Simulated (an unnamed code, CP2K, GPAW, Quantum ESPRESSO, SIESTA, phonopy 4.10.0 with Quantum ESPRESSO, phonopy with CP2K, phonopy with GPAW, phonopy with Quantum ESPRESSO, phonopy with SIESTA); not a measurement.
**TaSb (Pm-3m): zone-centre modes from displaced atoms**

Wanted: relaxed cell and Γ modes of TaSb (Pm-3m), from more than one program.

Calculated with Quantum ESPRESSO 7.5; DFT LDA, plane waves, GBRV ultrasoft pseudopotentials (first level).

The structure was built from a prototype and need not be the compound's stable phase.

### Step 1. Starting point

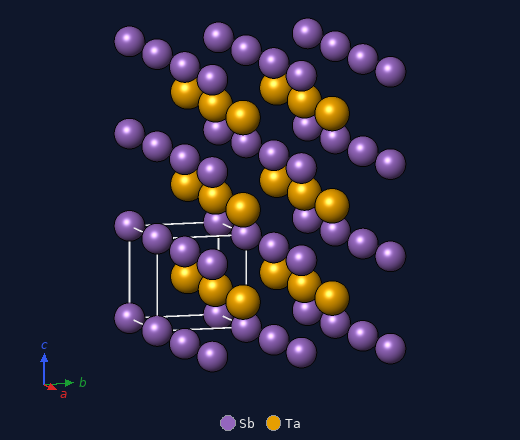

The cell as given, slightly off an axis (antimony purple, tantalum orange). 3×2×3 cells are drawn. Some periodic images of atoms are drawn too.

As a file:

```cif
data_structure
_symmetry_space_group_name_H-M 'Pm-3m'
_symmetry_Int_Tables_number 221
_cell_length_a 3.5223
_cell_length_b 3.5223
_cell_length_c 3.5223
_cell_angle_alpha 90.000
_cell_angle_beta 90.000
_cell_angle_gamma 90.000
_cell_volume 43.70
loop_
_atom_site_label
_atom_site_type_symbol
_atom_site_symmetry_multiplicity
_atom_site_Wyckoff_symbol
_atom_site_fract_x
_atom_site_fract_y
_atom_site_fract_z
_atom_site_occupancy
Sb1 Sb 1 a 0.00000 0.00000 0.00000 1
Ta1 Ta 1 b 0.50000 0.50000 0.50000 1
```

### Step 2. A probe with smearing

A cheap run with smearing and empty bands tells whether the crystal has a gap, which sets the smearing width and the k meshes later on.

This step: DFT LDA, scalar-relativistic, plane waves, PAW; PAW set soft_1 (unnamed code).

File input.yaml:

```yaml
crystal:
  lattice:
    - [3.52230651, 0.0, 0.0]
    - [0.0, 3.52230651, 0.0]
    - [0.0, 0.0, 3.52230651]
  atoms:
    - { symbol: Sb, position: [0.0, 0.0, 0.0] }
    - { symbol: Ta, position: [0.5, 0.5, 0.5] }
kpoints:
  mp_grid: { grid: [6, 6, 6] }
hamiltonian:
  xc: lda
  pseudopotentials: { kind: paw, paw: { folder: soft_1 }, xc_functional: pbe }
scf:
  occupations: { method: gaussian, width: 0.1 }
output:
  forces: true
  stress: true
  eigenvalues: true
```

Run with:

```bash
$ dft run input.yaml --threads 4 --pin off --max-ram 9216MiB --backend cpu --events-out ev --progress --plain --runs-dir out
```

Numbers of over 12 decimals in the logs are rounded to 6 here.

Log:

```text
Engine: dft, x86_64-unknown-linux-gnu
Pseudopotentials: kind: paw
Pseudopotential: Sb, paw, valence charge 15, recommended cutoff 420 eV (normal), soft_1/Sb.paw
Pseudopotential: Ta, paw, valence charge 13, recommended cutoff 420 eV (normal), soft_1/Ta.paw
Functional definition: SPW92
  exchange = slater_x
  correlation = pw_c
Crystal: 2 atoms, lattice volume = 43.700 Å³
Basis set: ecut = 420 eV, 847 PW (Γ)
Bands: 18, of which v1, the nominal top of the filled ones, is band 14 counted from 1 (13 counted from 0)
Symmetry: 48 space group operations
Space group: Pm-3m (ITA 221), of the structure as read, at distance tolerance 3.5e-5 Å
k-points: 20 of 216
Non-local potential: Sb, projectors of the file, l = 0: 2, l = 1: 2, l = 2: 2, l = 3: 1
Non-local potential: Ta, projectors of the file, l = 0: 3, l = 1: 2, l = 2: 2, l = 3: 1
[...]
E_ewald      = -2924.341782
  E_core_change = 0.817808  (= ΣΔE_core)
  E_smearing   = -0.003435  (= −TS)
  E_closure    = -0.000000  (closes the sum)
  Σ components = -16018.675111   (vs F -16018.675111, Δ=0.00e0)
--- Forces (eV/Å), atoms counted from 1 ---
  atom   1  Sb     0.00000000     0.00000000    -0.00000000
  atom   2  Ta     0.00000000    -0.00000000     0.00000000
  max |Σ_I F_I| component: 1.05e-29 eV/Å
--- Stress (GPa, compression-positive) ---
      -17.410745      -0.000000       0.000000
       -0.000000     -17.410745       0.000000
        0.000000       0.000000     -17.410745
  P = ⅓ Tr σ = -17.4107 GPa (-174.107 kbar)
--- Band table (eV; the first three rows and the last of 20) ---
  k-point 0: bands = [... 10 lower, 13.0152, 13.0152, 15.5272, 15.5272, 15.5272, 16.5344, 16.5344, 16.5344]
  k-point 1: bands = [... 10 lower, 11.9354, 13.1446, 14.6004, 14.6004, 15.0784, 16.5615, 17.7680, 17.7680]
  k-point 2: bands = [... 10 lower, 9.4913, 13.4349, 13.7373, 13.7373, 16.3686, 16.6167, 19.6352, 19.6352]
  k-point 19: bands = [... 10 lower, 10.1413, 10.1413, 10.1413, 17.2932, 17.2932, 17.2932, 18.0356, 18.0356]
[key lines of the parts left out:]
SCF converged after 6 iterations
Free energy (F): -16018.675111 eV
Fermi energy:    15.127461 eV
```

It took 0.59 s on 4 threads of Intel Xeon at 2.70GHz, shared host; peak memory 0.32 GiB.

Worked out from the results:

```
pressure          : -17.41 GPa
volume per atom   : 21.85 Å³
gap on the k-mesh : 0 eV
```

No gap opens on this mesh, so smearing is kept; the start stands at -17 GPa.

### Step 3. Relaxing the cell, Quantum ESPRESSO LDA

A level has its own equilibrium cell, which is sought here; levels that aren't relaxed below take the first one's cell. Plane waves with GBRV ultrasoft potentials: the basis doesn't move with the atoms and converges with the cutoff.

This step: DFT LDA, plane waves, GBRV ultrasoft pseudopotentials (Quantum ESPRESSO 7.5).

File relax.py:

```python
import os
import numpy as np
from ase.io import read, write
from ase.calculators.espresso import Espresso, EspressoProfile
from ase.constraints import FixSymmetry
from ase.optimize import BFGS
from ase.filters import FrechetCellFilter

def calculator(label):
    return Espresso(profile=EspressoProfile(command='mpirun -n 4 pw.x -nk 4', pseudo_dir=os.path.abspath('pseudo')), directory=label,
                    pseudopotentials={'Sb': 'Sb.upf', 'Ta': 'Ta.upf'}, kpts=(12, 12, 12),
                    input_data=dict(ecutwfc=54.0, ecutrho=324.0, occupations='smearing', smearing='fd', degauss=0.00735, conv_thr=1e-10,
                                    mixing_beta=0.7, electron_maxstep=200, tprnfor=True, tstress=True, disk_io='none'))

atoms = read('POSCAR')
atoms.set_constraint(FixSymmetry(atoms, symprec=1e-3))
atoms.calc = calculator('relax')
opt = BFGS(FrechetCellFilter(atoms), trajectory='relax.traj')
if not opt.run(fmax=0.002, steps=80):
    raise RuntimeError('relaxation not converged')
print('cell', atoms.cell.cellpar().round(4), 'volume per atom', round(atoms.get_volume() / len(atoms), 4))
```

File POSCAR:

```
Sb Ta
 1.0000000000000000
     3.5223065099999999    0.0000000000000000    0.0000000000000000
     0.0000000000000000    3.5223065099999999    0.0000000000000000
     0.0000000000000000    0.0000000000000000    3.5223065099999999
 Sb  Ta 
   1   1
Direct
  0.0000000000000000  0.0000000000000000  0.0000000000000000
  0.5000000000000000  0.5000000000000000  0.5000000000000000
```

Run with:

```bash
$ python relax.py
```

Log:

```text
[clock times left out]
Step          Energy          fmax
BFGS:    0    -4441.603806        2.404260
BFGS:    1    -4441.813673        1.665768
BFGS:    2    -4441.966888        0.436192
BFGS:    3    -4441.976338        0.053402
BFGS:    4    -4441.976456        0.001421
cell [ 3.3547  3.3547  3.3547 90.     90.     90.    ] volume per atom 18.8772
```

Relaxation path:

| step | energy less that of the first step (eV) | volume (Å³) |
| --- | --- | --- |
| 1 | 0.0000 | 43.70 |
| 2 | -0.2099 | 41.51 |
| 3 | -0.3631 | 36.95 |
| 4 | -0.3725 | 37.85 |
| 5 | -0.3727 | 37.75 |

| conventional cell, symmetrised | before | after | change |
| --- | --- | --- | --- |
| a (Å) | 3.522 | 3.355 | -4.8 % |
| b (Å) | 3.522 | 3.355 | -4.8 % |
| c (Å) | 3.522 | 3.355 | -4.8 % |
| volume (Å³/atom) | 21.85 | 18.88 | -13.6 % |

Final coordinates:

```cif
data_structure
_symmetry_space_group_name_H-M 'P 1'
_symmetry_Int_Tables_number 1
_cell_length_a 3.3547
_cell_length_b 3.3547
_cell_length_c 3.3547
_cell_angle_alpha 90.000
_cell_angle_beta 90.000
_cell_angle_gamma 90.000
_cell_volume 37.75
loop_
_atom_site_label
_atom_site_type_symbol
_atom_site_fract_x
_atom_site_fract_y
_atom_site_fract_z
_atom_site_occupancy
Sb1 Sb 0.00000 0.00000 0.00000 1
Ta2 Ta 0.50000 0.50000 0.50000 1
```

Worked out from the results:

```
volume per atom : 18.88 Å³
```

The cutoff is raised for this step, since the stress converges more slowly than the forces and a low one would shrink the cell.

### Step 4. Displaced cells, Quantum ESPRESSO LDA (own cell)

At the zone centre all cells move alike, so single atoms of the unit cell are moved, by 0.03 Å along the few directions that symmetry leaves unlike.

File forces.py:

```python
import os
import numpy as np
from ase.io import read, write
from ase.calculators.espresso import Espresso, EspressoProfile
from glob import glob

def calculator(label):
    return Espresso(profile=EspressoProfile(command='mpirun -n 4 pw.x -nk 4', pseudo_dir=os.path.abspath('pseudo')), directory=label,
                    pseudopotentials={'Sb': 'Sb.upf', 'Ta': 'Ta.upf'}, kpts=(12, 12, 12),
                    input_data=dict(ecutwfc=40.0, ecutrho=240.0, occupations='smearing', smearing='fd', degauss=0.00735, conv_thr=1e-10,
                                    mixing_beta=0.7, electron_maxstep=200, tprnfor=True, tstress=False, disk_io='none'))

forces = []
for name in sorted(glob('POSCAR-*')):
    atoms = read(name, format='vasp')
    atoms.calc = calculator(name.replace('POSCAR', 'disp'))
    forces.append(atoms.get_forces())
    print(name, 'energy', round(atoms.get_potential_energy(), 6), 'eV  largest force', round(float(abs(forces[-1]).max()), 5), 'eV/A', flush=True)
np.save('forces.npy', np.array(forces))
```

File POSCAR:

```
Sb Ta
 1.0000000000000000
     3.3547180999999981    0.0000000000000000    0.0000000000000000
     0.0000000000000000    3.3547180999999981    0.0000000000000000
     0.0000000000000000    0.0000000000000000    3.3547180999999981
 Sb  Ta 
   1   1
Direct
  0.0000000000000000  0.0000000000000000  0.0000000000000000
  0.5000000000000000  0.5000000000000000  0.5000000000000000
```

File displace.py:

```python
import phonopy
from phonopy.interface.calculator import read_crystal_structure, write_supercells_with_displacements

cell, info = read_crystal_structure('POSCAR', interface_mode='vasp')
ph = phonopy.Phonopy(cell, supercell_matrix=[1, 1, 1], primitive_matrix='P')
ph.generate_displacements(distance=0.03)
write_supercells_with_displacements('vasp', ph.supercell, ph.supercells_with_displacements)
ph.save('phonopy_disp.yaml')
print(len(ph.supercells_with_displacements), 'displaced supercells of', len(ph.supercell), 'atoms')
```

Run with:

```bash
$ python displace.py
$ python forces.py
```

Log:

```text
POSCAR-001 energy -4441.91714 eV  largest force 0.19005 eV/A
POSCAR-002 energy -4441.917021 eV  largest force 0.1901 eV/A
```

Hardware: 4 MPI ranks.

The largest force component is 0.19 eV/Å. The forces are taken at 40 Ry, well under the cutoff of the relaxation, so they carry a larger basis error.

### Step 5. From forces to phonons, Quantum ESPRESSO LDA (own cell)

Forces over shifts give the constants, symmetry fills in the rest, and the drift of the forces is removed so that the acoustic modes vanish at Γ.

File phonons.py:

```python
import numpy as np
import phonopy

ph = phonopy.load('phonopy_disp.yaml', produce_fc=False, is_nac=False)
f = np.load('forces.npy')
ph.forces = f - f.mean(axis=1, keepdims=True)
ph.produce_force_constants()
ph.symmetrize_force_constants()
ph.run_qpoints([[0, 0, 0]])
print('THz', np.round(ph.qpoints.frequencies[0], 3))
ph.set_irreps([0, 0, 0], degeneracy_tolerance=0.05)
ph.show_irreps()
```

Run with:

```bash
$ python phonons.py
```

Log:

```text
THz [-0.     0.     0.     4.612  4.612  4.612]

-------------------------------
  Irreducible representations
-------------------------------
q-point: [0. 0. 0.]
Point group: m-3m
Point group at q-point: m-3m

Original rotation matrices:

     1         2         3         4         5         6
 --------  --------  --------  --------  --------  --------
  1  0  0  -1  0  0   0 -1  0   0  1  0  -1  0  0   1  0  0
  0  1  0   0 -1  0   1  0  0  -1  0  0   0 -1  0   0  1  0
  0  0  1   0  0 -1   0  0  1   0  0 -1   0  0  1   0  0 -1

     7         8         9        10        11        12
 --------  --------  --------  --------  --------  --------
  0  1  0   0 -1  0   1  0  0  -1  0  0   0 -1  0   0  1  0
 -1  0  0   1  0  0   0 -1  0   0  1  0  -1  0  0   1  0  0
  0  0  1   0  0 -1   0  0 -1   0  0  1   0  0 -1   0  0  1

    13        14        15        16        17        18
 --------  --------  --------  --------  --------  --------
 -1  0  0   1  0  0   0  1  0   0 -1  0   0  0  1   0  0 -1
  0  1  0   0 -1  0   1  0  0  -1  0  0   1  0  0  -1  0  0
  0  0 -1   0  0  1   0  0 -1   0  0  1   0  1  0   0 -1  0

    19        20        21        22        23        24
 --------  --------  --------  --------  --------  --------
  0  0  1   0  0 -1   0  0  1   0  0 -1   0  0  1   0  0 -1
  0 -1  0   0  1  0  -1  0  0   1  0  0   0  1  0   0 -1  0
  1  0  0  -1  0  0   0 -1  0   0  1  0  -1  0  0   1  0  0

    25        26        27        28        29        30
 --------  --------  --------  --------  --------  --------
  0  0 -1   0  0  1   0  0 -1   0  0  1   0  0 -1   0  0  1
  1  0  0  -1  0  0   0 -1  0   0  1  0  -1  0  0   1  0  0
  0 -1  0   0  1  0  -1  0  0   1  0  0   0  1  0   0 -1  0

    31        32        33        34        35        36
 --------  --------  --------  --------  --------  --------
  0  0 -1   0  0  1   0  1  0   0 -1  0   1  0  0  -1  0  0
[...]
37        38        39        40        41        42
 --------  --------  --------  --------  --------  --------
[...]
43        44        45        46        47        48
 --------  --------  --------  --------  --------  --------
[...]
Transformation matrix:

 1.000  0.000  0.000
 0.000  1.000  0.000
 0.000  0.000  1.000

Rotation matrices after transformation matrix:

     E         i        C4        S4       C4^2       sgh
 --------  --------  --------  --------  --------  --------
[...]
C4        S4       C4^2       sgh       C2        sgd
 --------  --------  --------  --------  --------  --------
[...]
C4^2       sgh       C2        sgd       C3        S6
 --------  --------  --------  --------  --------  --------
[...]
C2        sgd       C3        S6        C4        S4
 --------  --------  --------  --------  --------  --------
[...]
C3        S6        C2        sgd       C3        S6
 --------  --------  --------  --------  --------  --------
[...]
C4        S4        C3        S6        C4        S4
 --------  --------  --------  --------  --------  --------
[...]
0  1  0   0 -1  0   0  0  1   0  0 -1   0  0  1   0  0 -1
  1  0  0  -1  0  0   1  0  0  -1  0  0   0 -1  0   0  1  0

    C3        S6        C2        sgd       C3        S6
 --------  --------  --------  --------  --------  --------
  0 -1  0   0  1  0  -1  0  0   1  0  0   0 -1  0   0  1  0
  0  0  1   0  0 -1   0  0  1   0  0 -1   0  0 -1   0  0  1
 -1  0  0   1  0  0   0  1  0   0 -1  0   1  0  0  -1  0  0

    C2        sgd       C3        S6        C4        S4
 --------  --------  --------  --------  --------  --------
 -1  0  0   1  0  0   0  1  0   0 -1  0   1  0  0  -1  0  0
  0  0 -1   0  0  1   0  0 -1   0  0  1   0  0 -1   0  0  1
  0 -1  0   0  1  0  -1  0  0   1  0  0   0  1  0   0 -1  0

Character table:

  1 (  -0.000): T1u
    ( 3,   0.0) ( 3, 180.0) ( 1,   0.0) ( 1, 180.0) ( 1, 180.0) ( 1,   0.0)
    ( 1,   0.0) ( 1, 180.0) ( 1, 180.0) ( 1,   0.0) ( 1, 180.0) ( 1,   0.0)
    ( 1, 180.0) ( 1,   0.0) ( 1, 180.0) ( 1,   0.0) ( 0,   0.0) ( 0,   0.0)
    ( 1, 180.0) ( 1,   0.0) ( 0,   0.0) ( 0,   0.0) ( 1,   0.0) ( 1, 180.0)
    ( 0,   0.0) ( 0,   0.0) ( 1, 180.0) ( 1,   0.0) ( 0,   0.0) ( 0,   0.0)
    ( 1,   0.0) ( 1, 180.0) ( 0,   0.0) ( 0,   0.0) ( 1,   0.0) ( 1, 180.0)
    ( 0,   0.0) ( 0,   0.0) ( 1, 180.0) ( 1,   0.0) ( 0,   0.0) ( 0,   0.0)
    ( 1, 180.0) ( 1,   0.0) ( 0,   0.0) ( 0,   0.0) ( 1,   0.0) ( 1, 180.0)

  4 (   4.612): T1u
    ( 3,   0.0) ( 3, 180.0) ( 1,   0.0) ( 1, 180.0) ( 1, 180.0) ( 1,   0.0)
    ( 1,   0.0) ( 1, 180.0) ( 1, 180.0) ( 1,   0.0) ( 1, 180.0) ( 1,   0.0)
    ( 1, 180.0) ( 1,   0.0) ( 1, 180.0) ( 1,   0.0) ( 0,   0.0) ( 0,   0.0)
    ( 1, 180.0) ( 1,   0.0) ( 0,   0.0) ( 0,   0.0) ( 1,   0.0) ( 1, 180.0)
    ( 0,   0.0) ( 0,   0.0) ( 1, 180.0) ( 1,   0.0) ( 0,   0.0) ( 0,   0.0)
    ( 1,   0.0) ( 1, 180.0) ( 0,   0.0) ( 0,   0.0) ( 1,   0.0) ( 1, 180.0)
    ( 0,   0.0) ( 0,   0.0) ( 1, 180.0) ( 1,   0.0) ( 0,   0.0) ( 0,   0.0)
    ( 1, 180.0) ( 1,   0.0) ( 0,   0.0) ( 0,   0.0) ( 1,   0.0) ( 1, 180.0)
```

Worked out from the results:

| Item | Value |
| --- | --- |
| highest optical zone-centre mode (no LO-TO term) | 153.9 cm⁻¹ |
| lowest optical zone-centre mode | 153.9 cm⁻¹ |

No LO-TO term; unit eigenvectors of the mass-weighted matrix. Modes at Γ, with each element's share of the kinetic energy:

| mode | frequency (cm⁻¹) | symmetry | Sb % | Ta % |
| --- | --- | --- | --- | --- |
| 1 | 0.0 | T1u | 40 | 60 |
| 2 | 0.0 | T1u | 40 | 60 |
| 3 | 0.0 | T1u | 40 | 60 |
| 4 | 153.9 | T1u | 60 | 40 |
| 5 | 153.9 | T1u | 60 | 40 |
| 6 | 153.9 | T1u | 60 | 40 |

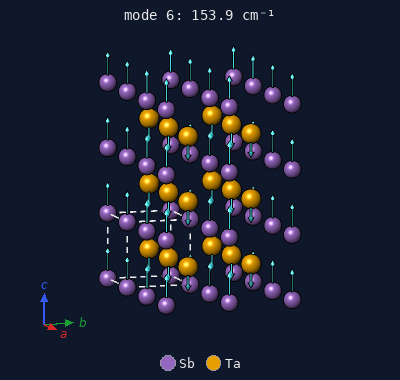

Displacement patterns of mode 6 at Γ; arrows are exaggerated. 3×2×3 cells are drawn. Some periodic images of atoms are drawn too.

The lowest optical mode at Γ lies at 154 cm⁻¹.

### Step 6. The level's own cell, GPAW LDA

A level has its own equilibrium cell, which is sought here; levels that aren't relaxed below take the first one's cell. Plane waves don't move with the atoms and converge with the cutoff; the PAW setups add fixed atomic parts.

This step: DFT LDA, scalar-relativistic, plane waves, GPAW PAW setups (GPAW 26.7.0).

File relax.py:

```python
import os
import numpy as np
from ase.io import read, write
from gpaw import GPAW, PW, FermiDirac
from ase.constraints import FixSymmetry
from ase.optimize import BFGS
from ase.filters import FrechetCellFilter

def calculator(label):
    return GPAW(mode=PW(650), xc='LDA', kpts={'size': (12, 12, 12), 'gamma': True}, occupations=FermiDirac(0.1),
                convergence={'forces': 1e-4, 'density': 1e-7}, maxiter=200, txt=label + '.txt')

atoms = read('POSCAR')
atoms.set_constraint(FixSymmetry(atoms, symprec=1e-3))
atoms.calc = calculator('relax')
opt = BFGS(FrechetCellFilter(atoms), trajectory='relax.traj')
if not opt.run(fmax=0.002, steps=80):
    raise RuntimeError('relaxation not converged')
print('cell', atoms.cell.cellpar().round(4), 'volume per atom', round(atoms.get_volume() / len(atoms), 4))
```

POSCAR is that of step 4.

Run with:

```bash
$ mpirun -n 4 gpaw python relax.py
```

Log:

```text
[clock times left out]
Step          Energy          fmax
BFGS:    0      -15.949954        0.119410
BFGS:    1      -15.950432        0.069672
BFGS:    2      -15.950672        0.000520
cell [ 3.3479  3.3479  3.3479 90.     90.     90.    ] volume per atom 18.7616
cell [ 3.3479  3.3479  3.3479 90.     90.     90.    ] volume per atom 18.7616
cell [ 3.3479  3.3479  3.3479 90.     90.     90.    ] volume per atom 18.7616
cell [ 3.3479  3.3479  3.3479 90.     90.     90.    ] volume per atom 18.7616
```

Relaxation path:

| step | energy less that of the first step (eV) | volume (Å³) |
| --- | --- | --- |
| 1 | 0.0000 | 37.75 |
| 2 | -0.0005 | 37.66 |
| 3 | -0.0007 | 37.52 |

| conventional cell, symmetrised | before | after | change |
| --- | --- | --- | --- |
| a (Å) | 3.355 | 3.348 | -0.2 % |
| b (Å) | 3.355 | 3.348 | -0.2 % |
| c (Å) | 3.355 | 3.348 | -0.2 % |
| volume (Å³/atom) | 18.88 | 18.76 | -0.6 % |

Final coordinates:

```xyz
2
Lattice="3.3479 0.0000 0.0000 0.0000 3.3479 0.0000 0.0000 0.0000 3.3479" Properties=species:S:1:pos:R:3 pbc="T T T"
Sb    0.0000    0.0000    0.0000
Ta    1.6739    1.6739    1.6739
```

Worked out from the results:

- volume per atom: 18.76 Å³

Its volume is 0.6 % below that of the first level. The cutoff is raised for this step, since the stress converges more slowly than the forces and a low one would shrink the cell.

### Step 7. Displaced cells, GPAW LDA (own cell)

File forces.py:

```python
import os
import numpy as np
from ase.io import read, write
from gpaw import GPAW, PW, FermiDirac
from glob import glob
from ase.parallel import parprint, world

def calculator(label):
    return GPAW(mode=PW(500), xc='LDA', kpts={'size': (12, 12, 12), 'gamma': True}, occupations=FermiDirac(0.1),
                convergence={'forces': 1e-4, 'density': 1e-7}, maxiter=200, txt=label + '.txt')

forces = []
for name in sorted(glob('POSCAR-*')):
    atoms = read(name, format='vasp')
    atoms.calc = calculator(name.replace('POSCAR', 'disp'))
    forces.append(atoms.get_forces())
    parprint(name, 'energy', round(atoms.get_potential_energy(), 6), 'eV  largest force', round(float(abs(forces[-1]).max()), 5), 'eV/A', flush=True)
if world.rank == 0:
    np.save('forces.npy', np.array(forces))
```

File POSCAR:

```
Sb Ta
 1.0000000000000000
     3.3478557000000002    0.0000000000000000    0.0000000000000000
     0.0000000000000000    3.3478557000000002    0.0000000000000000
     0.0000000000000000    0.0000000000000000    3.3478557000000002
 Sb  Ta 
   1   1
Direct
  0.0000000000000000  0.0000000000000000  0.0000000000000000
  0.5000000000000000  0.5000000000000000  0.5000000000000000
```

displace.py is that of step 4.

Run with:

```bash
$ python displace.py
$ mpirun -n 4 gpaw python forces.py
```

Log:

```text
POSCAR-001 energy -15.915009 eV  largest force 0.18935 eV/A
POSCAR-002 energy -15.91501 eV  largest force 0.18934 eV/A
```

Numbers from this step:

```yaml
net_force_left_over_by_displaced_cell: 1.00e-5, 0 eV/Å
```

The largest force component is 0.19 eV/Å.

[end of part 1 of 3]

[Host names and launcher messages were left out of these logs when they were recorded.]

[Logs are printed without paths, hosts, clocks, repeated set-up lines and the standing remarks that a program may print on its own settings, such as how far it seeks lower states.]

[Hosts, paths, dates, database ids (printed as entryN), source tags and the programs' standing remarks are cut or masked in the printed files.]
